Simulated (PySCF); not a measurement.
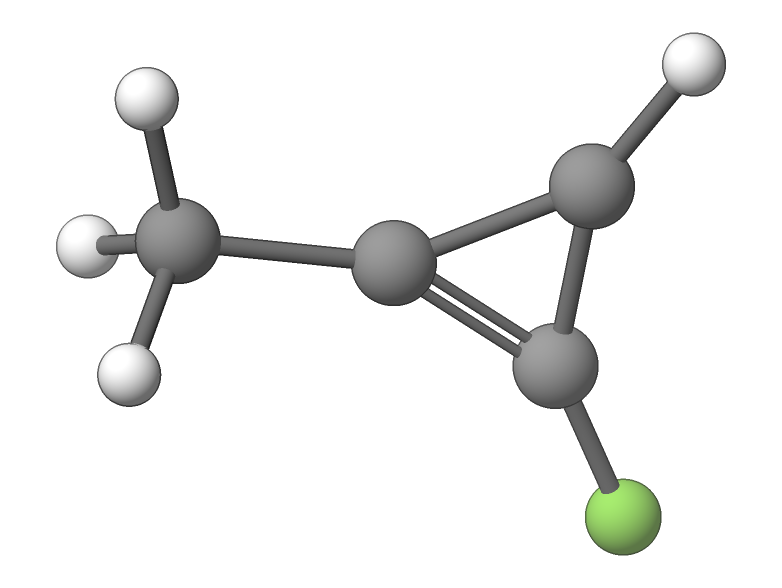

The picture shows a molecular structure as a ball-and-stick model. Double and triple bonds are drawn as two and three sticks. Colours: carbon grey, fluorine green, hydrogen white.

The species has charge +1 and is a spin singlet. Computed geometry: PBE0-D3(BJ)/def2-SVP optimisation. No frequency run is at hand to confirm it as a minimum.

Which formula does it have?

Answer. C₄H₄F⁺, 9 atoms: 4 carbon, 4 hydrogen and 1 fluorine.

What is its SMILES?

Answer. Cc1[cH+]c1F

Count the bonded pairs by element.

Answer. 4 C–C, 4 C–H, 1 C–F.

Name some functional groups or characteristic bonds that it holds.

Answer. Among them: C–F bond.

Cost: the PBE0-D3(BJ)/def2-SVP geometry optimisation behind this (9 atoms in its input) took 13 s (wall time) on one thread (processor not recorded).
